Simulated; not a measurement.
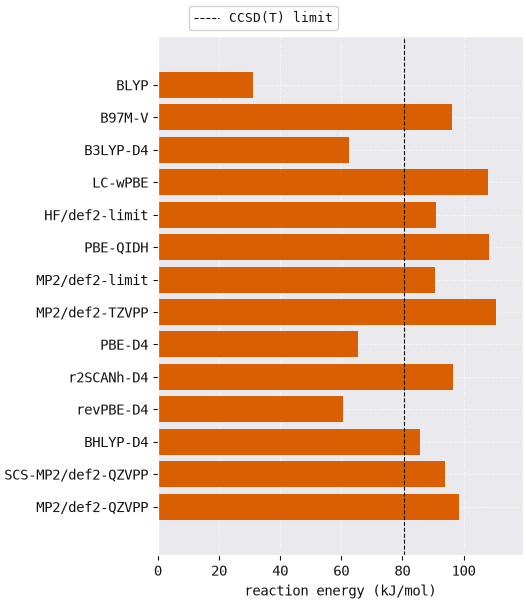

Electronic reaction energy of GeH₂OCl₂ ([OH][GeH]([Cl])[Cl]) → GeCl₂ ([Cl][Ge][Cl]) [singlet] + H₂O (O) (SMILES in brackets) at several levels (functionals in def2-TZVPP unless a basis is named), isolated molecules at PBE0-D4 triple-zeta geometries, minima by their frequencies, no zero-point or thermal terms. The line is frozen-core CCSD(T) at the basis limit (MP2 extrapolated from triple and quadruple zeta, plus CCSD(T) less MP2 in a smaller set). PBE-QIDH holds a correlation term that converges slowly with the basis, so part of the distance to the limit is basis error. No dispersion term is added to BLYP, LC-wPBE and PBE-QIDH. The distance of MP2/def2-TZVPP, SCS-MP2/def2-QZVPP and MP2/def2-QZVPP to the limit includes basis error. The limit lies 19.9 kJ/mol from CCSD(T)/def2-TZVPP, so the line itself is uncertain by a part of that.

Which level comes closest to the line (CCSD(T) limit), and which misses most?

Answer. Closest BHLYP-D4 (85.7 kJ/mol), against 80.6 kJ/mol; farthest BLYP (31.0 kJ/mol).

What range do the values span, the line included?

Answer. From 31.0 kJ/mol (BLYP) to 110.5 kJ/mol (MP2/def2-TZVPP).

Known limits of this run: no scalar relativity up to krypton; outer-core shells are correlated without core-valence functions, which makes the correlated values less sure.
